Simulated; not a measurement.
# Quasiparticle gap of GaN (honeycomb bilayer), part 2 of 2

Aim: the quasiparticle gap of GaN (honeycomb bilayer), starting from PBE.

PBE, then G0W0 on it, plane waves, PAW. Known limits of the many-body steps: not at the basis limit; coarse mesh for a sheet; no spin-orbit coupling.

So far. Step 2 (The PBE band structure): The gap is indirect, with the least direct gap 0.34 eV higher. Step 3 (One-shot GW): The gap on the mesh goes from 2.10 eV to 3.75 eV, a correction of +1.65 eV. Between the two edge states, bare exchange in place of the xc potential would open the gap by 7.74 eV, and correlation takes back 6.09 eV. The start differs from the 2.04 eV found before because this mesh misses an edge.

### 3. One-shot GW (continued)

Level of this step: G0W0 on PBE, plane waves, PAW; PAW set soft_1.

Limits: finite bands, cutoff and mesh; coarse mesh for a sheet; no spin-orbit coupling. v1 is the top filled band, c1 the lowest empty one. The levels before and after the correction (eV, zero at the valence-band top of each column):

|  | conduction bottom | valence top |
| --- | --- | --- |
| Kohn-Sham | 2.10 | 0.00 |
| G0W0 | 3.75 | 0.00 |

|  | level | occupation | energy (eV) |
| --- | --- | --- | --- |
| Kohn-Sham | Γ v2-v1 | 2 | -0.278 |
| Kohn-Sham | Γ c1 | 0 | 2.104 |
| Kohn-Sham | Γ c2 | 0 | 3.699 |
| Kohn-Sham | (0.167 0.167 0) v2 | 2 | -1.672 |
| Kohn-Sham | (0.167 0.167 0) v1 | 2 | 0.000 |
| Kohn-Sham | (0.167 0.167 0) c1 | 0 | 4.855 |
| Kohn-Sham | (0.167 0.167 0) c2 | 0 | 4.861 |
| G0W0 | Γ v2-v1 | 2 | -0.283 |
| G0W0 | Γ c1 | 0 | 3.755 |
| G0W0 | Γ c2 | 0 | 5.689 |
| G0W0 | (0.167 0.167 0) v2 | 2 | -1.780 |
| G0W0 | (0.167 0.167 0) v1 | 2 | 0.000 |
| G0W0 | (0.167 0.167 0) c1 | 0 | 6.583 |
| G0W0 | (0.167 0.167 0) c2 | 0 | 6.396 |

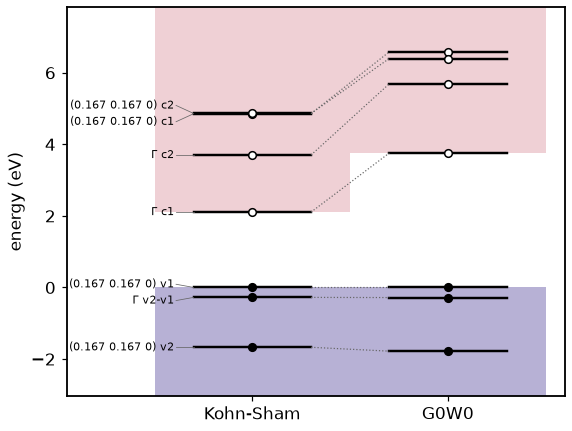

Levels before and after the correction. Shaded: valence and conduction bands. Filled marks are occupied levels, open marks empty ones.

The parts of the quasiparticle energy at the two band edges (eV; QP = start + Σx + Σc − Vxc):

| run | edge | start | Σx | Σc | Vxc | Z | QP |
| --- | --- | --- | --- | --- | --- | --- | --- |
| G0W0 | valence top | -5.39 | -21.13 | 3.09 | -17.33 | 0.75 | -6.10 |
| G0W0 | conduction bottom | -3.29 | -9.84 | -2.99 | -13.77 | 0.80 | -2.35 |

The mesh misses an edge: the PBE gap is 2.10 eV on it and 2.04 eV over path and its own mesh together. Taking the shift of +1.65 eV as rigid gives 3.69 eV for the zone.

### 4. What spin-orbit coupling does to the gap

Spin-orbit coupling can split or shift the edges; a non-collinear run measures by how much.

This step: DFT, PBE with spin-orbit coupling, plane waves, PAW; PAW set soft_1.

Input file input.yaml:

```yaml
crystal:
  lattice:
    - [3.2666679666, 0.0, 0.0]
    - [-1.6333339833, 2.8290174448, 0.0]
    - [0.0, 0.0, 28.1]
  atoms:
    - { symbol: Ga, position: [0.3333333333, 0.6666666667, 0.4589579169] }
    - { symbol: "N", position: [0.6666666667, 0.3333333333, 0.4564219099] }
    - { symbol: Ga, position: [0.6666666667, 0.3333333333, 0.5410420831] }
    - { symbol: "N", position: [0.3333333333, 0.6666666667, 0.5435780901] }
  periodic: [true, true, false]
kpoints:
  mp_grid: { grid: [6, 6, 1] }
  band_path:
    path:
      - [0.0, 0.0, 0.0]
      - [0.5, 0.0, 0.0]
      - [0.3333333333, 0.3333333333, 0.0]
      - [0.2, 0.2, 0.0]
    npoints: 1
hamiltonian:
  xc: pbe
  pseudopotentials: { kind: paw_fr, paw: { folder: soft_1 } }
scf:
  occupations: { method: fixed }
  n_extra_bands: 10
magnetization:
  noncollinear: true
  spin_orbit: true
output:
  eigenvalues: true
```

Started as:

```bash
$ dft run input.yaml --threads 4 --pin off --max-ram 17510MiB --backend cpu --events-out ev --progress --plain --runs-dir out
```

Numbers of over 12 decimals in the logs are rounded to 6 here.

Log:

```text
[...]
non-collinear run that drives no moment, with spin-orbit: no starting moment large enough to seed its density (crystal.atoms[].spin), no starting occupations that ask for one, no magnetisation constraint and no magnetic field, so the semilocal B_xc is pinned to zero
Crystal: 4 atoms, lattice volume = 259.685 Å³
Basis set: ecut = 420 eV, 5169 PW (Γ)
Bands: 46, of which v1, the nominal top of the filled ones, is band 36 counted from 1 (35 counted from 0)
Symmetry: 12 space group operations + 12 with time reversal
[...]
k-points: 7 of 36
Projection manifold: j_resolved (fully-relativistic pseudo-atomic orbitals)
[...]
SCF iter   1: F=—  HF=-8339.530291 eV  |F-HF|=—  |Δ(HF+E_count)|=         —  Δρ=7.25e-2  dr2=1.67e1  dr2_m=0.00e0 (ungated)  ethr=3.10e-3  |M|=0.00e0 ∫|m|=0.00e0 μB  |m|>n=0.0e0 m-floor=0.0e0 τ_xc=0.0e0  β_m=0.30  ⟨swp⟩=6.3  Hψ=874  notcnv=0  defer=38
[...]
SCF iter   8: F=-8334.820067 eV  HF=-8334.820067 eV  |F-HF|=2.84e-9  |Δ(HF+E_count)|=   1.50e-7  Δρ=3.38e-6  dr2=2.62e-8  dr2_m=0.00e0 (ungated)  ethr=2.78e-10  |M|=0.00e0 ∫|m|=0.00e0 μB  |m|>n=0.0e0 m-floor=0.0e0 τ_xc=0.0e0  ⟨swp⟩=40.9  Hψ=1442  notcnv=0
SCF 1 converged in 8 iterations: F = -8334.820067 eV  dr2 = 2.62e-8
[...]
SCF converged after 8 iterations
Magnetization: |M| = 0.0000 μB,  M = (+0.0000, +0.0000, +0.0000) μB
Absolute magnetization: 0.0000 μB (∫|m|)
  site 0: m = (+0.0000, +0.0000, +0.0000) μB, |m| = 0.0000 μB  (R = 0.78 Å)
  site 1: m = (+0.0000, +0.0000, +0.0000) μB, |m| = 0.0000 μB  (R = 0.78 Å)
  site 2: m = (+0.0000, +0.0000, +0.0000) μB, |m| = 0.0000 μB  (R = 0.78 Å)
  site 3: m = (+0.0000, +0.0000, +0.0000) μB, |m| = 0.0000 μB  (R = 0.78 Å)
Free energy (F): -8334.820067 eV
[...]
Internal energy: -8334.820067 eV  (E = F + TS)
E sigma→0 (E₀):  -8334.820067 eV
Fermi energy:    -5.395161 eV
[...]
--- Band table (eV; the first three rows and the last of 7) ---
  k-point 0: bands = [... 32 lower, -5.6773, -5.6773, -5.6692, -5.6692, -3.2906, -3.2906, -1.6963 (-1.6963°), -1.6963 (-1.6963°), ... 6 higher]
  k-point 1: bands = [... 32 lower, -6.0804, -6.0804, -5.7248, -5.7248, -1.9290, -1.9290, -1.0090 (-1.0090°), -1.0090 (-1.0090°), ... 6 higher]
  k-point 2: bands = [... 32 lower, -6.8259, -6.8259, -5.4287, -5.4287, -0.9592, -0.9592, -0.4915, -0.4915, ... 6 higher]
  k-point 6: bands = [... 32 lower, -6.0253, -6.0253, -6.0188, -6.0188, 0.6957, 0.6957, 0.6988, 0.6988, ... 6 higher]
  ° read free of the cell's end (the report's vacuum.weakly_bound_levels)
```

The job ended after 13 s (4 threads of Arm Neoverse N1, shared host; peak memory 1.1 GiB).

Numbers from this step:

* gap: 2.041 eV
* valence top at: k = (0.200, 0.200, 0.000)
* conduction bottom at: Γ
* least direct gap: 2.379 eV
* cell height: 28.1 Å
* thickness between outer atoms: 2.449 Å
* ionisation potential (top face): 5.331 eV
* electron affinity (top face): 3.290 eV

The gap is that of PBE.

With spin-orbit coupling the PBE gap goes from 2.041 eV to 2.041 eV, a change of +0.0003 eV, read at the same corners and edge points and on the mesh. Added to the G0W0 gap, 3.691 eV (3.755 eV on the mesh, less 0.064 eV for edges off it), it gives 3.692 eV.

### 5. Outcome

- PBE gap: 2.04 eV, indirect
- G0W0 gap on the mesh: 3.75 eV, from k = (0.167, 0.167, 0.000) to k = Γ
- G0W0 gap over the zone (rigid shift): 3.69 eV
- with the spin-orbit change: 3.69 eV
- GW settings: 6×6×1 mesh, 383 empty bands, screening to 75 eV, PAW set soft_1 files
- known limits: not at the basis limit; coarse mesh for a sheet

What this shows: The correction moves the gap on the mesh from 2.10 eV to 3.75 eV (+1.65 eV): the valence edge shifts by −0.71 eV and the conduction edge by +0.94 eV on the run's own scale; in a sheet such absolute shifts are far from their band limit. Z is 0.75 and 0.80 at the edges, as usual for well-defined quasiparticles. The GW step took 2.3 min, about 40 times the 3.4 s of the PBE step. The run is at finite bands, cutoff and mesh; with a second rung (172 bands and 41 eV gave 3.60 eV, 401 bands and 75 eV 3.75 eV), a line in one over the bands estimates the limit at 3.87 eV on this mesh. The mesh in the plane is coarse for a sheet; gap and any exciton binding can still move on denser ones.

[Paths, hosts, dates, memory and timing lines, banners, echoed tables and standing remarks are left out of the program output.]

[Logs are printed without paths, hosts, clocks, repeated set-up lines and the standing remarks that a program may print on its own settings, such as how far it seeks lower states.]

[Runs of the session that timed out or met a known fault of the program may be left out.]

[Cells called generated may have been cut or substituted from an entry of the Crystallography Open Database or the Materials Project.]

[Hosts, paths, dates, database ids (printed as entryN), source tags and the programs' standing remarks are cut or masked in the printed files.]
